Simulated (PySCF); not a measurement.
# Two runs on GdSF

System: GdSF (Gd(S)(F)).
Method of run A: RKS PBE0, Gd lcecp-1-SVP with ECP53, S def2-SVP, F def2-SVP; non-relativistic Hamiltonian with a scalar-relativistic core potential; density fitting (PySCF 2.14.0).

Text and figures count atoms from 1; the logs count them from 0 in places.

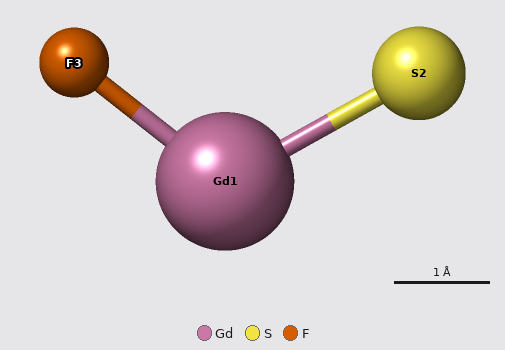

Figure 1. The structure as given in the input (ball-and-stick view, seen on its broad side; atoms are numbered from 1 in the order of the input). Sticks mark near contacts. Bond lengths as drawn: F–Gd 2.02 Å and Gd–S 2.35 Å.

## The input, run A
```python
mol = gto.M(atom='''
Gd    -0.15227     0.00000    -0.29884
S      1.82503     0.00000     0.96187
F     -1.80553     0.00000     0.86543''',
    basis={'Gd': 'lcecp-1-SVP', 'S': 'def2-SVP', 'F': 'def2-SVP'},
    ecp={'Gd': 'lcecp-1-SVP'},
    charge=0, spin=0)
mf = dft.RKS(mol, xc='PBE0')
mf.grids.atom_grid = (50, 194)  # f atoms: at least (60, 302), unpruned
mf = mf.density_fit()  # Gd AutoAux, S def2-universal-JKFIT, F def2-universal-JKFIT
mf.conv_tol = 1e-08; mf.max_cycle = 55
mf.kernel(dm0)
```

The script is an equivalent of the set-up of the self-consistent field. The run itself was carried out by a driver, which started from the orbitals of the step before it where there was one and computed the further properties.

Launched with:
```bash
OMP_NUM_THREADS=2 python <driver script>
```

Hardware: 2 threads of Arm Neoverse V2, 24 GiB of memory available, shared host.

## Output (run A)
```
init E= -544.84040021845
  HOMO = -0.145757341642972  LUMO = -0.1126727996296  gap/eV = 0.90028
cycle= 1 E= -533.265028930201  delta_E= 11.6  |g|= 1.24  |ddm|= 2.86
  HOMO = -0.395881250836345  LUMO = -0.0618966094664586  gap/eV = 9.08819
cycle= 2 E= -533.008071540941  delta_E= 0.257  |g|=  1.3  |ddm|= 3.14
  HOMO = -0.204988312285873  LUMO = -0.113112403669756  gap/eV = 2.50007
cycle= 3 E= -533.568063414241  delta_E= -0.56  |g|= 0.317  |ddm|= 2.25
  HOMO = -0.212067909149587  LUMO = -0.0885459816533007  gap/eV = 3.36120
cycle= 4 E= -533.597118646299  delta_E= -0.0291  |g|= 0.126  |ddm|= 0.546
  HOMO = -0.221054148168494  LUMO = -0.0965675814473919  gap/eV = 3.38745
cycle= 5 E= -533.600263296354  delta_E= -0.00314  |g|= 0.0569  |ddm|= 0.144
  HOMO = -0.217306085434654  LUMO = -0.0986138508167791  gap/eV = 3.22978
cycle= 6 E= -533.6011197601  delta_E= -0.000856  |g|= 0.008  |ddm|= 0.0722
  HOMO = -0.216849507060186  LUMO = -0.0977357631694495  gap/eV = 3.24125
cycle= 7 E= -533.601143696633  delta_E= -2.39e-05  |g|= 0.00148  |ddm|= 0.0139
  HOMO = -0.216995200704642  LUMO = -0.0976952061765601  gap/eV = 3.24632
cycle= 8 E= -533.601144585348  delta_E= -8.89e-07  |g|= 0.000467  |ddm|= 0.00311
  HOMO = -0.216954361192917  LUMO = -0.0977134120744196  gap/eV = 3.24471
cycle= 9 E= -533.601144735418  delta_E= -1.5e-07  |g|= 9.44e-05  |ddm|= 0.00144
  HOMO = -0.216932351737127  LUMO = -0.0977123337775865  gap/eV = 3.24414
cycle= 10 E= -533.601144744454  delta_E= -9.04e-09  |g|= 3.09e-05  |ddm|= 0.000459
  HOMO = -0.216938371273171  LUMO = -0.0977084237555985  gap/eV = 3.24441
Extra cycle  E= -533.601144743548  delta_E= 9.06e-10  |g|= 6.06e-05  |ddm|= 0.000159
converged SCF energy = -533.601144743548
```

The input of run B differs as follows (lines with − go, lines with + come):
```diff
-Gd    -0.15227     0.00000    -0.29884
-S      1.82503     0.00000     0.96187
-F     -1.80553     0.00000     0.86543''',
+Gd     0.00000     0.00000     0.00000
+S      2.17620     0.00000     0.97390
+F     -1.92520     0.00000     0.86160''',
```

Predict how the results change.

With the same method and basis, run B lies 4.1 kcal/mol higher. The HOMO goes from −5.90 to −5.99 eV. The LUMO goes from −2.66 to −2.85 eV. The dipole moment goes from 8.27 to 7.13 D. The SCF takes 11 iterations against 10.

## Output (run B)
```
init E= -544.790078878826
  HOMO = -0.143183288844541  LUMO = -0.116480924903972  gap/eV = 0.72661
cycle= 1 E= -533.299857582246  delta_E= 11.5  |g|= 1.18  |ddm|= 2.81
  HOMO = -0.371820598941297  LUMO = -0.0744094768082384  gap/eV = 8.09297
cycle= 2 E= -533.078925599082  delta_E= 0.221  |g|= 1.21  |ddm|= 2.96
  HOMO = -0.204436699371962  LUMO = -0.123120834783109  gap/eV = 2.21272
cycle= 3 E= -533.549814869917  delta_E= -0.471  |g|= 0.355  |ddm|= 2.17
  HOMO = -0.218170144570673  LUMO = -0.0944259959593552  gap/eV = 3.36725
cycle= 4 E= -533.590649812589  delta_E= -0.0408  |g|= 0.106  |ddm|= 0.643
  HOMO = -0.223374146147365  LUMO = -0.105310994965439  gap/eV = 3.21266
cycle= 5 E= -533.594342426827  delta_E= -0.00369  |g|= 0.0349  |ddm|= 0.165
  HOMO = -0.22030583853586  LUMO = -0.105630183671806  gap/eV = 3.12048
cycle= 6 E= -533.594593180581  delta_E= -0.000251  |g|= 0.0104  |ddm|= 0.041
  HOMO = -0.220063509437198  LUMO = -0.104768611148302  gap/eV = 3.13733
cycle= 7 E= -533.594626047956  delta_E= -3.29e-05  |g|= 0.00144  |ddm|= 0.0152
  HOMO = -0.220214846688045  LUMO = -0.104757355676909  gap/eV = 3.14176
cycle= 8 E= -533.594627122383  delta_E= -1.07e-06  |g|= 0.000498  |ddm|= 0.00367
  HOMO = -0.220168460344052  LUMO = -0.104771703893821  gap/eV = 3.14011
cycle= 9 E= -533.594627319374  delta_E= -1.97e-07  |g|= 0.000131  |ddm|= 0.00181
  HOMO = -0.220140745044367  LUMO = -0.10477153124576  gap/eV = 3.13936
cycle= 10 E= -533.594627337203  delta_E= -1.78e-08  |g|= 2.85e-05  |ddm|= 0.000671
  HOMO = -0.220138938027179  LUMO = -0.104770390625124  gap/eV = 3.13934
cycle= 11 E= -533.594627337716  delta_E= -5.13e-10  |g|= 1.27e-05  |ddm|= 0.000117
  HOMO = -0.220142153741025  LUMO = -0.104768171052889  gap/eV = 3.13949
Extra cycle  E= -533.594627337502  delta_E= 2.14e-10  |g|= 2.7e-05  |ddm|= 6.28e-05
converged SCF energy = -533.594627337502
```

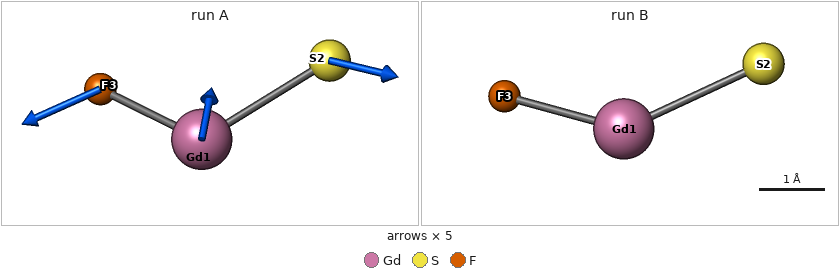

Figure 2. The two input geometries at one scale (ball-and-stick view, seen at a tilt). The blue arrows on the first give the shifts of the atoms after the best rigid fit, magnified 5 times. F3 moves most after the best rigid fit: 0.27 Å. By element the largest moves are F 0.27 Å, S 0.24 Å, Gd 0.20 Å. Among the contacts that change: Gd1–F3 2.022 → 2.109 Å, Gd1–S2 2.345 → 2.384 Å.

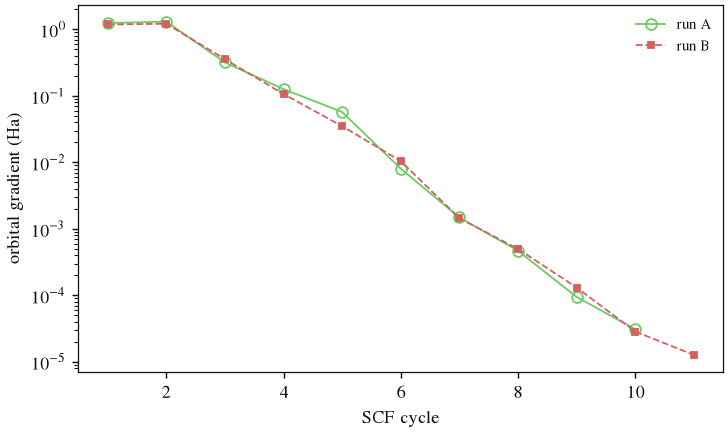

Figure 3. Convergence of the two runs: orbital gradient against the SCF cycle. Run A takes 10 cycles in all, and run B takes 11.

## The two runs side by side

```tsv
quantity	run A	run B
outcome	converged	converged
total energy (hartree)	−533.601145	−533.594627
HOMO (eV)	−5.90	−5.99
LUMO (eV)	−2.66	−2.85
dipole moment (D)	8.27	7.13
SCF iterations	10	11
basis functions	65	65
wall time (shared host)	0.7 s	2.2 s
```
